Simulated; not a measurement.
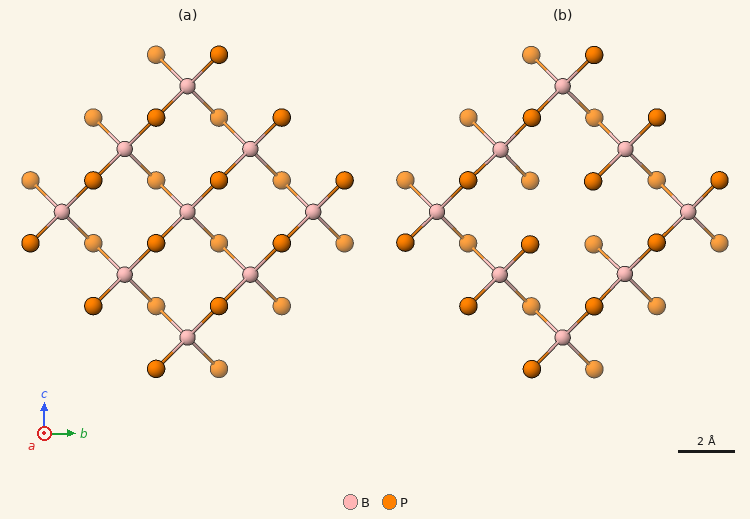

Left: perfect BP. Right: the same region with one point defect, after relaxing the atoms in a supercell of 64 sites. Style: ball-and-stick. Shown: the atoms within 6.0 Å of one point, in a slice 4.2 Å thick across the line of sight, along the a axis.

Method: DFT, PBEsol, PAW, plane waves. Settings: plane-wave cutoff 420 eV; k-point mesh 1 × 1 × 1; mesh shifted by (0.25, 0.25, 0.25); collinear spin. Fermi-Dirac smearing of 0.01 eV. A uniform background neutralises the charged cell. The axes drawn are those of the host's conventional cell.

Question: Which defect is it?

Answer: A boron atom is taken out (a vacancy).

The charge state of the cell is +1.

Question: How does the lattice respond?

Answer: Around the empty B site the host had 4 P at 1.96 Å; after relaxation the nearest atoms are 4 P at 1.91 to 2.00 Å. Of the host's atoms, a phosphorus atom moves furthest from its site, by 0.06 Å. The cell ends without a net magnetic moment.

Limits of the set-up: the cell is charged, on a uniform background, and energies carry no finite-size correction.

The PBEsol relaxation behind this (63 atoms in its input) needed 55 s of wall time on 7 threads of Arm Neoverse V2. Command: `dft run in.yaml --threads 7 --pin off --max-ram 13300MiB --runs-dir r --events-out ev --progress --plain`. The machine was shared, and the program was a development build.
